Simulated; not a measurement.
## Run report: GeH₄SCl₂, nudged elastic band (part 1 of 2)

System: GeH₄SCl₂.
Method: RKS PBE/def2-SVP.

It belongs to a series of runs on one base structure; here: band between the two ends. Figures and captions count atoms from 1; the log counts them from 0 in places.

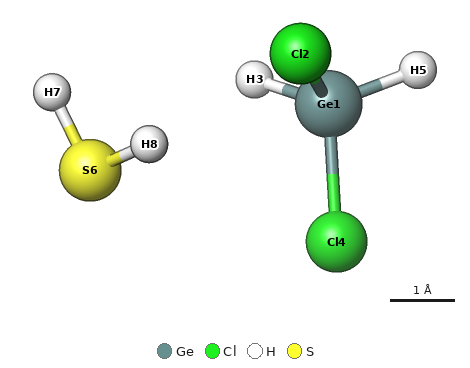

**Figure 1.** The input geometry (ball-and-stick view, seen at a tilt; atoms are numbered from 1 in the order of the input). Sticks mark near contacts. Bond lengths as drawn: Cl–Ge 2.17 to 2.18 Å, Ge–H 1.54 to 1.55 Å and H–S 1.36 Å.

## Summary

| quantity | value |
| --- | --- |
| outcome | converged |
| highest image above the start | 0.957 eV |
| highest image above the end | 0.838 eV |
| hardware | 2 threads of Intel Xeon (Granite Rapids), 32 GiB of memory available, shared host |
| wall time | 5.8 min (CPU time 11 min) |
| peak memory | 0.18 GiB |

## Remarks

Whether the highest image is a saddle point, and of what order, was not checked.

## Input
```yaml
crystal:
  periodic: [false, false, false]
  atoms:
    - { symbol: Ge, position_ang: [-0.247485, -0.338301, -0.107031] }
    - { symbol: Cl, position_ang: [-0.377562, -0.425878, 2.069624] }
    - { symbol: H, position_ang: [1.217565, -0.044609, -0.488186] }
    - { symbol: Cl, position_ang: [-1.504364, 1.284656, -0.800016] }
    - { symbol: H, position_ang: [-0.842924, -1.661568, -0.640638] }
    - { symbol: S, position_ang: [1.609567, 2.877682, 1.317553] }
    - { symbol: H, position_ang: [2.676184, 2.291876, 1.927207] }
    - { symbol: H, position_ang: [0.738618, 2.108543, 2.029485] }
basis:
  gaussian: { orbitals: def2-SVP }
hamiltonian:
  xc: pbe
neb:
  order_check: false
  images: 9
  f_tol: 0.05
  max_iterations: 60
  final_atoms:
    - { symbol: Ge, position_ang: [-0.01460446, 0.58349196, -0.21398669] }
    - { symbol: Cl, position_ang: [0.83583218, -0.72061497, 3.08812328] }
    - { symbol: H, position_ang: [1.18790351, -0.38122944, -0.26560387] }
    - { symbol: Cl, position_ang: [-0.30406103, 1.3601318, -2.23028072] }
    - { symbol: H, position_ang: [-1.35089783, -0.01363847, 0.26861081] }
    - { symbol: S, position_ang: [0.41950562, 2.29615071, 1.20003202] }
    - { symbol: H, position_ang: [1.71121874, 2.43434038, 0.78604694] }
    - { symbol: H, position_ang: [0.78470228, 0.53376904, 2.67505623] }
  initial_path:
    images:
      - { positions_ang: [[-0.247485, -0.338301, -0.107031], [-0.377562, -0.425878, 2.069624], [1.217565, -0.044609, -0.488186], [-1.504364, 1.284656, -0.800016], [-0.842924, -1.661568, -0.640638], [1.609567, 2.877682, 1.317553], [2.676184, 2.291876, 1.927207], [0.738618, 2.108543, 2.029485]] }
      - { positions_ang: [[-0.19748569, -0.27322962, -0.08290886], [-0.2979452, -0.33611529, 2.17235242], [1.2661308, -0.03700797, -0.49314678], [-1.41652447, 1.38338261, -0.78868035], [-0.81818091, -1.58756223, -0.60846486], [1.47628507, 2.74813151, 1.2100161], [2.55048351, 2.23620361, 1.8642558], [0.70683589, 1.95859837, 2.03457453]] }
      - { positions_ang: [[-0.14748639, -0.20815823, -0.05878673], [-0.21832839, -0.24635257, 2.27508084], [1.3146966, -0.02940693, -0.49810755], [-1.32868493, 1.48210922, -0.7773447], [-0.79343783, -1.51355646, -0.57629173], [1.34300313, 2.61858102, 1.1024792], [2.42478302, 2.18053123, 1.8013046], [0.67505379, 1.80865374, 2.03966406]] }
      - { positions_ang: [[-0.09748708, -0.14308685, -0.03466459], [-0.13871159, -0.15658986, 2.37780926], [1.3632624, -0.0218059, -0.50306833], [-1.2408454, 1.58083582, -0.76600905], [-0.76869474, -1.4395507, -0.54411859], [1.2097212, 2.48903053, 0.99494231], [2.29908252, 2.12485884, 1.7383534], [0.64327168, 1.65870911, 2.0447536]] }
      - { positions_ang: [[-0.04748777, -0.07801547, -0.01054246], [-0.05909479, -0.06682715, 2.48053768], [1.4118282, -0.01420487, -0.5080291], [-1.15300586, 1.67956243, -0.7546734], [-0.74395166, -1.36554493, -0.51194546], [1.07643927, 2.35948004, 0.88740541], [2.17338203, 2.06918646, 1.6754022], [0.61148958, 1.50876448, 2.04984313]] }
      - { positions_ang: [[0.00251154, -0.01294408, 0.01357968], [0.02052202, 0.02293556, 2.5832661], [1.46039401, -0.00660383, -0.51298988], [-1.06516633, 1.77828904, -0.74333774], [-0.71920857, -1.29153916, -0.47977232], [0.94315733, 2.22992955, 0.77986851], [2.04768154, 2.01351407, 1.612451], [0.57970747, 1.35881985, 2.05493266]] }
      - { positions_ang: [[-0.00091166, 0.10634313, -0.03193359], [0.18358405, -0.12577454, 2.68423753], [1.40589591, -0.08152896, -0.46351268], [-0.91294527, 1.69465759, -1.04072634], [-0.84554642, -1.03595902, -0.33009569], [0.83842699, 2.24317378, 0.86390121], [1.98038898, 2.09767933, 1.44717019], [0.62070643, 1.19380969, 2.17895737]] }
      - { positions_ang: [[-0.00433486, 0.22563033, -0.07744687], [0.34664608, -0.27448465, 2.78520897], [1.35139781, -0.15645408, -0.41403548], [-0.76072421, 1.61102614, -1.33811494], [-0.97188428, -0.78037888, -0.18041907], [0.73369665, 2.25641801, 0.94793391], [1.91309642, 2.1818446, 1.28188937], [0.6617054, 1.02879952, 2.30298209]] }
      - { positions_ang: [[-0.00775806, 0.34491754, -0.12296014], [0.50970811, -0.42319476, 2.8861804], [1.29689971, -0.2313792, -0.36455827], [-0.60850315, 1.52739469, -1.63550353], [-1.09822213, -0.52479875, -0.03074244], [0.6289663, 2.26966225, 1.03196661], [1.84580386, 2.26600986, 1.11660856], [0.70270436, 0.86378936, 2.4270068]] }
      - { positions_ang: [[-0.01118126, 0.46420475, -0.16847342], [0.67277014, -0.57190486, 2.98715184], [1.24240161, -0.30630432, -0.31508107], [-0.45628209, 1.44376325, -1.93289213], [-1.22455998, -0.26921861, 0.11893419], [0.52423596, 2.28290648, 1.11599931], [1.7785113, 2.35017512, 0.95132775], [0.74370332, 0.6987792, 2.55103152]] }
      - { positions_ang: [[-0.01460446, 0.58349196, -0.21398669], [0.83583218, -0.72061497, 3.08812328], [1.18790351, -0.38122944, -0.26560387], [-0.30406103, 1.3601318, -2.23028072], [-1.35089783, -0.01363847, 0.26861081], [0.41950562, 2.29615071, 1.20003202], [1.71121874, 2.43434038, 0.78604694], [0.78470228, 0.53376904, 2.67505623]] }
```

Command:
```bash
dft run input.yaml --threads 2 --pin off --max-ram 3072MiB --backend cpu --events-out ev --progress --plain --runs-dir out
```

## Output
```
Engine: dft, x86_64-unknown-linux-gnu
Functional definition: PBE
  parameter kappa = 0.804
  parameter beta = 0.06672455060314922
  exchange = pbe_x(kappa = kappa, mu = beta*pi^2/3)
  correlation = pbe_c(beta = beta)
1178 factors; their error is unknown
mean field evaluation 1: about -92422.8484 eV, gradient 2.7e1 eV
mean field evaluation 2: about -92422.3945 eV, gradient 3.4e1 eV
mean field evaluation 4: about -92424.0720 eV, gradient 1.3e0 eV
mean field evaluation 8: about -92424.0043 eV, gradient 7.6e-2 eV
mean field evaluation 16: about -92424.0043 eV, gradient 1.6e-5 eV
mean field -92424.00434038 eV, -3396.5195122689 hartree, gradient 1.6e-5 eV, S^2 0.000000; 0 other end points of the search recorded, 0 dependent functions left out
the calculation of the forces begins
reference -92424.00437443 eV, -3396.5195135201 hartree; 43, 43 occupied and 63, 63 virtual orbitals, 1178 factors
1178 factors; their error is unknown
mean field -92423.88574006 eV, -3396.5151537875 hartree, gradient 1.8e-5 eV, S^2 0.000000; 0 other end points of the search recorded, 0 dependent functions left out
[... from here on the field's lines of each further geometry are left out, up to the last ...]
NEB iter   1: max|band force component| = 5.467e0 eV/Å  barrier→ = 2.7173 eV  barrier← = 2.5987 eV  Δτ_max = 0.2000 Å  (276 SCF iters)
NEB iter   2: max|band force component| = 2.277e0 eV/Å  barrier→ = 1.7594 eV  barrier← = 1.6408 eV  Δτ_max = 0.2000 Å  (261 SCF iters)
NEB iter   3: max|band force component| = 1.084e0 eV/Å  barrier→ = 1.4129 eV  barrier← = 1.2943 eV  Δτ_max = 0.2000 Å  (248 SCF iters)
NEB iter   4: max|band force component| = 7.245e-1 eV/Å  barrier→ = 1.2678 eV  barrier← = 1.1492 eV  Δτ_max = 0.2000 Å  (236 SCF iters)
NEB iter   5: max|band force component| = 1.050e0 eV/Å  barrier→ = 1.2260 eV  barrier← = 1.1074 eV  Δτ_max = 0.1023 Å  (238 SCF iters)
NEB iter   6: max|band force component| = 7.652e-1 eV/Å  barrier→ = 1.1661 eV  barrier← = 1.0475 eV  Δτ_max = 0.1019 Å  (227 SCF iters)
NEB iter   7: max|band force component| = 6.066e-1 eV/Å  barrier→ = 1.0916 eV  barrier← = 0.9730 eV  Δτ_max = 0.1000 Å  (219 SCF iters)
NEB iter   8: max|band force component| = 5.687e-1 eV/Å  barrier→ = 1.0348 eV  barrier← = 0.9162 eV  CI = image 5  Δτ_max = 0.1007 Å  (214 SCF iters)
NEB iter   9: max|band force component| = 5.806e-1 eV/Å  barrier→ = 1.1375 eV  barrier← = 1.0189 eV  CI = image 5  Δτ_max = 0.1395 Å  (223 SCF iters)
NEB iter  10: max|band force component| = 3.051e-1 eV/Å  barrier→ = 1.1064 eV  barrier← = 0.9878 eV  CI = image 5  Δτ_max = 0.1436 Å  (223 SCF iters)
NEB iter  11: max|band force component| = 2.525e-1 eV/Å  barrier→ = 1.0798 eV  barrier← = 0.9612 eV  CI = image 5  Δτ_max = 0.2000 Å  (222 SCF iters)
NEB iter  12: max|band force component| = 2.965e-1 eV/Å  barrier→ = 1.0584 eV  barrier← = 0.9398 eV  CI = image 5  Δτ_max = 0.1012 Å  (235 SCF iters)
NEB iter  13: max|band force component| = 3.031e-1 eV/Å  barrier→ = 1.0401 eV  barrier← = 0.9215 eV  CI = image 5  Δτ_max = 0.0503 Å  (219 SCF iters)
NEB iter  14: max|band force component| = 2.794e-1 eV/Å  barrier→ = 1.0302 eV  barrier← = 0.9116 eV  CI = image 5  Δτ_max = 0.0504 Å  (213 SCF iters)
NEB iter  15: max|band force component| = 2.514e-1 eV/Å  barrier→ = 1.0172 eV  barrier← = 0.8986 eV  CI = image 5  Δτ_max = 0.0502 Å  (216 SCF iters)
NEB iter  16: max|band force component| = 1.903e-1 eV/Å  barrier→ = 1.0048 eV  barrier← = 0.8862 eV  CI = image 5  Δτ_max = 0.0503 Å  (214 SCF iters)
NEB iter  17: max|band force component| = 1.423e-1 eV/Å  barrier→ = 0.9938 eV  barrier← = 0.8752 eV  CI = image 5  Δτ_max = 0.0499 Å  (214 SCF iters)
NEB iter  18: max|band force component| = 1.222e-1 eV/Å  barrier→ = 0.9856 eV  barrier← = 0.8670 eV  CI = image 5  Δτ_max = 0.0502 Å  (214 SCF iters)
NEB iter  19: max|band force component| = 1.285e-1 eV/Å  barrier→ = 0.9788 eV  barrier← = 0.8602 eV  CI = image 5  Δτ_max = 0.0500 Å  (212 SCF iters)
NEB iter  20: max|band force component| = 1.179e-1 eV/Å  barrier→ = 0.9737 eV  barrier← = 0.8551 eV  CI = image 5  Δτ_max = 0.0503 Å  (211 SCF iters)
NEB iter  21: max|band force component| = 1.011e-1 eV/Å  barrier→ = 0.9689 eV  barrier← = 0.8503 eV  CI = image 5  Δτ_max = 0.0501 Å  (214 SCF iters)
NEB iter  22: max|band force component| = 1.049e-1 eV/Å  barrier→ = 0.9653 eV  barrier← = 0.8467 eV  CI = image 5  Δτ_max = 0.0502 Å  (212 SCF iters)
NEB iter  23: max|band force component| = 1.145e-1 eV/Å  barrier→ = 0.9626 eV  barrier← = 0.8440 eV  CI = image 5  Δτ_max = 0.0501 Å  (212 SCF iters)
NEB iter  24: max|band force component| = 1.235e-1 eV/Å  barrier→ = 0.9610 eV  barrier← = 0.8424 eV  CI = image 5  Δτ_max = 0.0500 Å  (213 SCF iters)
NEB iter  25: max|band force component| = 1.381e-1 eV/Å  barrier→ = 0.9603 eV  barrier← = 0.8417 eV  CI = image 5  Δτ_max = 0.0499 Å  (211 SCF iters)
NEB iter  26: max|band force component| = 1.515e-1 eV/Å  barrier→ = 0.9589 eV  barrier← = 0.8403 eV  CI = image 5  Δτ_max = 0.1009 Å  (212 SCF iters)
NEB iter  27: max|band force component| = 1.945e-1 eV/Å  barrier→ = 0.9588 eV  barrier← = 0.8402 eV  CI = image 5  Δτ_max = 0.1015 Å  (220 SCF iters)
NEB iter  28: max|band force component| = 2.052e-1 eV/Å  barrier→ = 0.9583 eV  barrier← = 0.8397 eV  CI = image 5  Δτ_max = 0.1015 Å  (219 SCF iters)
NEB iter  29: max|band force component| = 1.803e-1 eV/Å  barrier→ = 0.9575 eV  barrier← = 0.8389 eV  CI = image 5  Δτ_max = 0.1947 Å  (219 SCF iters)
NEB iter  30: max|band force component| = 1.595e-1 eV/Å  barrier→ = 0.9571 eV  barrier← = 0.8385 eV  CI = image 5  Δτ_max = 0.1967 Å  (224 SCF iters)
NEB iter  31: max|band force component| = 9.228e-2 eV/Å  barrier→ = 0.9569 eV  barrier← = 0.8383 eV  CI = image 5  Δτ_max = 0.1973 Å  (219 SCF iters)
NEB iter  32: max|band force component| = 1.220e-1 eV/Å  barrier→ = 0.9569 eV  barrier← = 0.8383 eV  CI = image 5  Δτ_max = 0.0994 Å  (225 SCF iters)
the calculation of the forces begins
reference -92423.85222198 eV, -3396.5139220206 hartree; 43, 43 occupied and 63, 63 virtual orbitals, 1178 factors
1178 factors; their error is unknown
mean field evaluation 1888: about -92423.0475 eV, gradient 1.9e-3 eV
mean field -92423.04750734 eV, -3396.4843493032 hartree, gradient 1.2e-5 eV, S^2 0.000000; 1 other end points of the search recorded, 0 dependent functions left out
the calculation of the forces begins
reference -92423.04753843 eV, -3396.4843504457 hartree; 43, 43 occupied and 63, 63 virtual orbitals, 1178 factors
NEB iter  33: max|band force component| = 4.753e-2 eV/Å  barrier→ = 0.9568 eV  barrier← = 0.8382 eV  CI = image 5  Δτ_max = 0.0000 Å  (432 SCF iters)
```
